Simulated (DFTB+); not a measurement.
# C2H5S (SMILES [CH2]CS): DFTB2-D4

What is the vertical ionisation energy of C2H5S at DFTB2-D4? 

The calculation is run with DFTB+ 25.1.

11 further runs of the same task are left out: 1 that didn't finish, 10 set aside as unsound or not needed.

## (1) The molecule

The species is C2H5S (8 atoms), meant as a doublet with charge 0. As SMILES, `[CH2]CS`. The coordinates come from a GFN2-xTB relaxation. This is one conformer, not always the lowest.

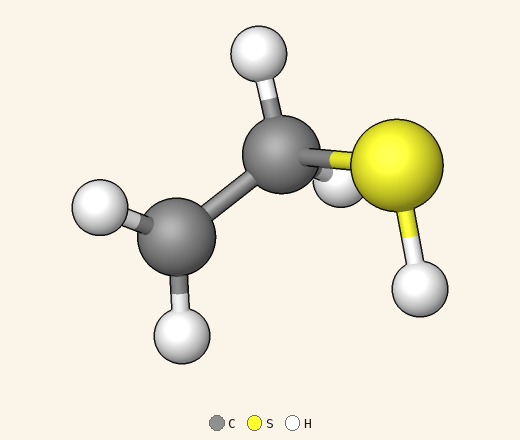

Viewed from a chosen angle; carbon grey, sulfur yellow, hydrogen white.

## (2) Energy and gradient at DFTB2-D4

File mol.gen:

```
8 C
C S H
   1  1     -0.507740      0.344390     -0.857000
   2  1      0.626850      0.186250     -0.008920
   3  2      0.010870     -0.320700      1.760750
   4  3     -1.084640      1.249000     -0.829300
   5  3     -0.931440     -0.502520     -1.364960
   6  3      1.158160      1.105680      0.218980
   7  3      1.305690     -0.616310     -0.282700
   8  3     -0.577750     -1.445800      1.363140
```

File dftb_in.hsd:

```
# DFTB2 energy and gradient
Geometry = GenFormat {
  <<< "mol.gen"
}
Hamiltonian = DFTB {
  SCC = Yes
  SlaterKosterFiles = Type2FileNames {
    Prefix = "slakos/"
    Separator = ""
    Suffix = ".spl"
    LowerCaseTypeName = Yes
  }
  MaxAngularMomentum {
    C = "p"
    S = "d"
    H = "s"
  }
  SCCTolerance = 1e-08
  MaxSCCIterations = 300
  Filling = Fermi {
    Temperature [Kelvin] = 300
  }
  SpinPolarisation = Colinear {
    UnpairedElectrons = 1
  }
  SpinConstants {
    ShellResolvedSpin = No
    C = -0.023
    S = -0.016
    H = -0.072
  }
  Dispersion = DftD4 {
    s6 = 1.0
    s8 = 1.2916225
    s9 = 0.0
    a1 = 0.5965326
    a2 = 4.8778602
  }
}
Analysis {
  PrintForces = Yes
}
Options {
  WriteResultsTag = Yes
}
InputVersion = 25.1
```

The run is started by

```sh
$ dftb+ > run.log
```

Standard output:

```text
|  DFTB+ development version (commit: a23bfb2)

Reading input file 'dftb_in.hsd'
Parser version: 14

--------------------------------------------------------------------------------
Reading SK-files:
./slakos/cc.spl
./slakos/cs.spl
./slakos/ch.spl
./slakos/ss.spl
./slakos/sh.spl
./slakos/hh.spl
Done.

Processed input in HSD format written to 'dftb_pin.hsd'

Starting initialization...
--------------------------------------------------------------------------------
OpenMP threads:              1
Chosen random seed:          702478455
Current stacksize:           unlimited
Mode:                        Static calculation
Self consistent charges:     Yes
SCC-tolerance:                 0.100000E-07
Max. scc iterations:                    300
Shell resolved Hubbard:      No
Spin polarisation:           Yes
Nr. of up electrons:            10.000000
Nr. of down electrons:           9.000000
Periodic boundaries:         No
Electronic solver:           Relatively robust
Mixer:                       Broyden mixer
Mixing parameter:                  0.200000
Nr. of chrg. vec. in memory:            300
Max. SCC-cycles:                        300
Electronic temperature:              0.950045E-03 H      0.258520E-01 eV
Initial charges:             Set automatically (system chrg:   0.000E+00)
Included shells:             C:  s, p
                             S:  s, p, d
                             H:  s
Using DFT-D4 dispersion corrections
Spin coupling constants:     C   1(s)-1(s):  -0.230000E-01
                             C   1(s)-2(p):  -0.230000E-01
                             C   2(p)-1(s):  -0.230000E-01
                             C   2(p)-2(p):  -0.230000E-01
                             S   1(s)-1(s):  -0.160000E-01
                             S   1(s)-2(p):  -0.160000E-01
                             S   1(s)-3(d):  -0.160000E-01
                             S   2(p)-1(s):  -0.160000E-01
                             S   2(p)-2(p):  -0.160000E-01
                             S   2(p)-3(d):  -0.160000E-01
                             S   3(d)-1(s):  -0.160000E-01
                             S   3(d)-2(p):  -0.160000E-01
                             S   3(d)-3(d):  -0.160000E-01
                             H   1(s)-1(s):  -0.720000E-01
Extra options:
                             Mulliken analysis
                             Force calculation
Force type                   original

--------------------------------------------------------------------------------

***  Geometry step: 0

 iSCC Total electronic   Diff electronic      SCC error
    1   -0.77398664E+01    0.00000000E+00    0.79037393E+00
    2   -0.77414482E+01   -0.77398664E+01    0.15613045E+00
    3   -0.77452310E+01   -0.15818444E-02    0.82211260E-01
    4   -0.77466610E+01   -0.37827480E-02    0.46613693E-01
    5   -0.77467430E+01   -0.14300157E-02    0.13903963E-01
    6   -0.77467496E+01   -0.82039808E-04    0.12425821E-01
    7   -0.77467573E+01   -0.65410660E-05    0.77395507E-03
    8   -0.77467574E+01   -0.77322182E-05    0.40806238E-03
    9   -0.77467574E+01   -0.55782023E-07    0.21712046E-03
   10   -0.77467575E+01   -0.83502179E-07    0.34774853E-04
   11   -0.77467575E+01   -0.38789931E-08    0.22281578E-04
   12   -0.77467575E+01   -0.13168400E-09    0.56040296E-05
   13   -0.77467575E+01   -0.48464344E-10    0.24408892E-05
   14   -0.77467575E+01   -0.56710192E-11    0.85392380E-06
   15   -0.77467575E+01   -0.72120088E-12    0.39820689E-06
   16   -0.77467575E+01   -0.60396133E-13    0.12221726E-06
   17   -0.77467575E+01   -0.12434498E-13    0.77225510E-08

Total Energy:                       -7.6562408613 H         -208.3369 eV
Extrapolated to 0K:                 -7.6562408613 H         -208.3369 eV
Total Mermin free energy:           -7.6562408613 H         -208.3369 eV
Force related energy:               -7.6562408613 H         -208.3369 eV

--------------------------------------------------------------------------------
--------------------------------------------------------------------------------
SCC                                    +       0.01 ( 84.3%)       0.03 ( 96.3%)
--------------------------------------------------------------------------------
Missing                                +       0.00 ( 15.7%)       0.00 (  3.7%)
Total                                  =       0.01 (100.0%)       0.03 (100.0%)
--------------------------------------------------------------------------------
```

detailed.out:

```text
Fermi distribution function

Calculation with static geometry

********************************************************************************
 iSCC Total electronic   Diff electronic      SCC error
   17   -0.77467575E+01   -0.12434498E-13    0.77225510E-08
********************************************************************************

 Total charge:    -0.00000000

 Atomic gross charges (e)
 Atom           Charge
    1      -0.21704142
    2      -0.01296354
    3      -0.22329009
    4       0.09411473
    5       0.08815879
    6       0.07521414
    7       0.06674805
    8       0.12905933

Nr. of electrons (up):     10.00000000
Atom populations (up)
 Atom       Population
    1       2.55585133
    2       1.97504402
    3       3.23140653
    4       0.43079973
    5       0.43383073
    6       0.47087820
    7       0.47212632
    8       0.43006314

l-shell populations (up)
 Atom Sh.   l       Population
    1   1   0       0.66391054
    1   2   1       1.89194079
    2   1   0       0.61585581
    2   2   1       1.35918822
    3   1   0       0.91482706
    3   2   1       2.29741918
    3   3   2       0.01916028
    4   1   0       0.43079973
    5   1   0       0.43383073
    6   1   0       0.47087820
    7   1   0       0.47212632
    8   1   0       0.43006314

Orbital populations (up)
 Atom Sh.   l   m       Population  Label
    1   1   0   0       0.66391054  s
    1   2   1  -1       0.53741091  p_y
    1   2   1   0       0.73547028  p_z
    1   2   1   1       0.61905960  p_x
    2   1   0   0       0.61585581  s
    2   2   1  -1       0.47569795  p_y
    2   2   1   0       0.42068062  p_z
    2   2   1   1       0.46280964  p_x
    3   1   0   0       0.91482706  s
    3   2   1  -1       0.71040478  p_y
    3   2   1   0       0.70621375  p_z
    3   2   1   1       0.88080065  p_x
    3   3   2  -2       0.00051764  d_xy
    3   3   2  -1       0.00401577  d_yz
    3   3   2   0       0.01123968  d_z2
    3   3   2   1       0.00330394  d_xz
    3   3   2   2       0.00008325  d_x2-y2
    4   1   0   0       0.43079973  s
    5   1   0   0       0.43383073  s
    6   1   0   0       0.47087820  s
    7   1   0   0       0.47212632  s
    8   1   0   0       0.43006314  s

Nr. of electrons (down):      9.00000000
Atom populations (down)
 Atom       Population
    1       1.66119009
    2       2.03791951
    3       2.99188356
    4       0.47508554
    5       0.47801047
    6       0.45390767
    7       0.46112563
    8       0.44087753

l-shell populations (down)
 Atom Sh.   l       Population
    1   1   0       0.62295362
    1   2   1       1.03823647
    2   1   0       0.62819486
    2   2   1       1.40972466
    3   1   0       0.91199752
    3   2   1       2.07745072
    3   3   2       0.00243532
    4   1   0       0.47508554
    5   1   0       0.47801047
    6   1   0       0.45390767
    7   1   0       0.46112563
    8   1   0       0.44087753

Orbital populations (down)
 Atom Sh.   l   m       Population  Label
    1   1   0   0       0.62295362  s
    1   2   1  -1       0.43095086  p_y
    1   2   1   0       0.24198378  p_z
    1   2   1   1       0.36530183  p_x
    2   1   0   0       0.62819486  s
    2   2   1  -1       0.48289824  p_y
    2   2   1   0       0.44419603  p_z
    2   2   1   1       0.48263039  p_x
    3   1   0   0       0.91199752  s
    3   2   1  -1       0.67448161  p_y
    3   2   1   0       0.52448235  p_z
    3   2   1   1       0.87848677  p_x
    3   3   2  -2       0.00021932  d_xy
    3   3   2  -1       0.00055423  d_yz
    3   3   2   0       0.00106704  d_z2
    3   3   2   1       0.00077305  d_xz
    3   3   2   2      -0.00017832  d_x2-y2
    4   1   0   0       0.47508554  s
    5   1   0   0       0.47801047  s
    6   1   0   0       0.45390767  s
    7   1   0   0       0.46112563  s
    8   1   0   0       0.44087753  s

Spin  up
Fermi level:                        -0.1149249219 H           -3.1273 eV
Band energy:                        -3.8847083318 H         -105.7083 eV
TS:                                  0.0000000000 H            0.0000 eV
Band free energy (E-TS):            -3.8847083318 H         -105.7083 eV
Extrapolated E(0K):                 -3.8847083318 H         -105.7083 eV
Input / Output electrons (up):     10.0000000000     10.0000000000

Spin  down
Fermi level:                        -0.1837011156 H           -4.9988 eV
Band energy:                        -3.6194801742 H          -98.4911 eV
TS:                                  0.0000000000 H            0.0000 eV
Band free energy (E-TS):            -3.6194801742 H          -98.4911 eV
Extrapolated E(0K):                 -3.6194801742 H          -98.4911 eV
Input / Output electrons (down):      9.0000000000      9.0000000000

Energy H0:                          -7.7426264377 H         -210.6876 eV
Energy SCC:                          0.0057380412 H            0.1561 eV
Energy SPIN:                        -0.0098690543 H           -0.2686 eV
Total Electronic energy:            -7.7467574508 H         -210.8000 eV
Repulsive energy:                    0.0924685819 H            2.5162 eV
Dispersion energy:                  -0.0019519924 H           -0.0531 eV
Total energy:                       -7.6562408613 H         -208.3369 eV
Extrapolated to 0:                  -7.6562408613 H         -208.3369 eV
Total Mermin free energy:           -7.6562408613 H         -208.3369 eV
Force related energy:               -7.6562408613 H         -208.3369 eV

Non-constrained calculation

SCC converged

Total Forces
    1     -0.000645457004      0.000141785412     -0.004411969292
    2      0.000736334823     -0.002868880162      0.022088587782
    3      0.003419479675      0.009651547091      0.000986096214
    4     -0.006982162219      0.011372406982      0.000289099591
    5     -0.004787780616     -0.010073499943     -0.006117182353
    6      0.007424197511      0.008806444252     -0.004101515278
    7      0.007752225964     -0.004983360631     -0.006837594123
    8     -0.006916838134     -0.012046443000     -0.001895522541

Maximal derivative component:        0.220886E-01 au

Dipole moment:    0.02862986   -0.14526927   -0.43821575 au
Dipole moment:    0.07276985   -0.36923768   -1.11383343 Debye
```

It took 0.08 s on 1 thread of Intel Xeon Platinum 8488C (Sapphire Rapids), shared host.

(Part 1 of 2 ends here.)
